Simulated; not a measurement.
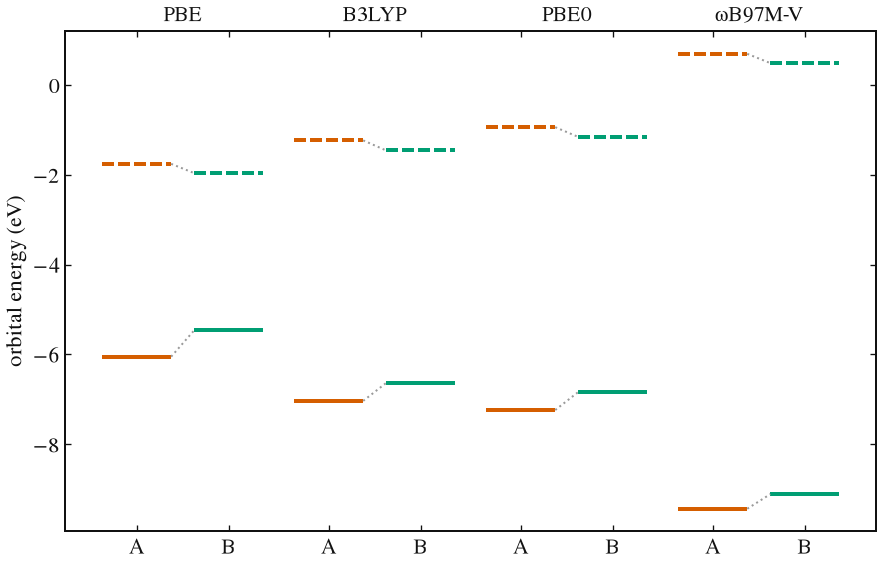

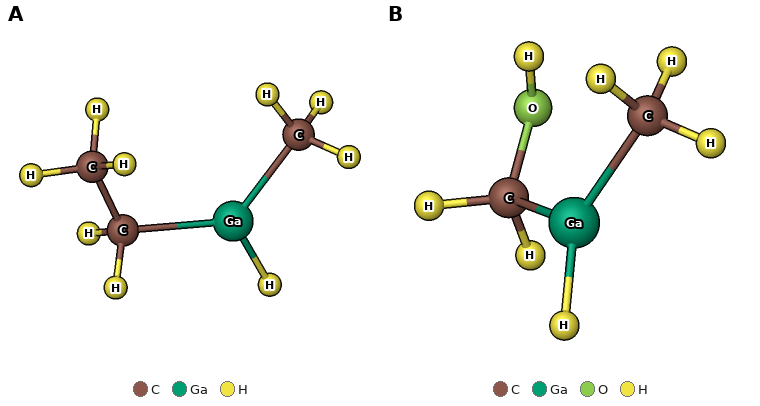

One change: A, C₃H₉Ga (SMILES C[CH2][GaH][CH3]), becomes B, C₂H₇GaO (SMILES [CH3][GaH][CH2]O). CH₃ on C is replaced by OH. HOMO (solid) and LUMO (dashed) computed in def2-TZVPP at PBE0-D4/def2-TZVP geometries, both minima by their frequencies, gas phase. Empty levels above zero depend strongly on the basis.

Question: What does the change do to HOMO and LUMO?

Answer: PBE: the HOMO rises by 0.59 eV, the LUMO falls by 0.21 eV, and the separation goes from 4.29 to 3.50 eV. B3LYP: the HOMO rises by 0.40 eV, the LUMO falls by 0.22 eV, and the separation goes from 5.80 to 5.17 eV. PBE0: the HOMO rises by 0.40 eV, the LUMO falls by 0.22 eV, and the separation goes from 6.30 to 5.68 eV. ωB97M-V: the HOMO rises by 0.33 eV, the LUMO falls by 0.21 eV, and the separation goes from 10.13 to 9.59 eV.

Question: Do the functionals agree on the effect?

Answer: They agree on the direction for both levels; the HOMO shift lies between 0.33 and 0.59 eV and the LUMO shift between −0.22 and −0.21 eV, while the separations themselves differ by up to 6.1 eV between functionals.

Caveats: one conformer of each flexible molecule.
